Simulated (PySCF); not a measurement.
```xyz
7
charge 0, multiplicity 1
F     0.2694    1.8298    0.8663
B    -0.2484    1.0370   -0.0561
Si    0.2361   -0.9414   -0.0007
F    -0.5181   -1.7168   -1.1881
H    -0.9719    1.5522   -0.8648
H     1.6993   -1.1427   -0.1807
H    -0.1763   -1.5643    1.2860
```

Work out the structure from the coordinates.

Formula BF₂H₃Si. Coordination: 1 B trigonal planar; 1 Si tetrahedral.

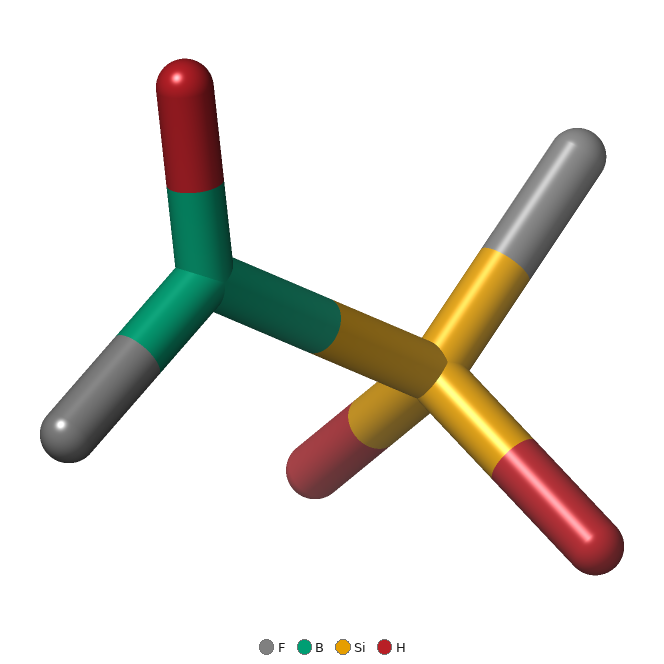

Figure made from data computed with PySCF.

The CCSD(T)/def2-TZVPP run behind this (7 atoms in its input) needed 3.4 min on 2 threads of AMD EPYC 7B13. The host was shared with other jobs, which can slow a run.
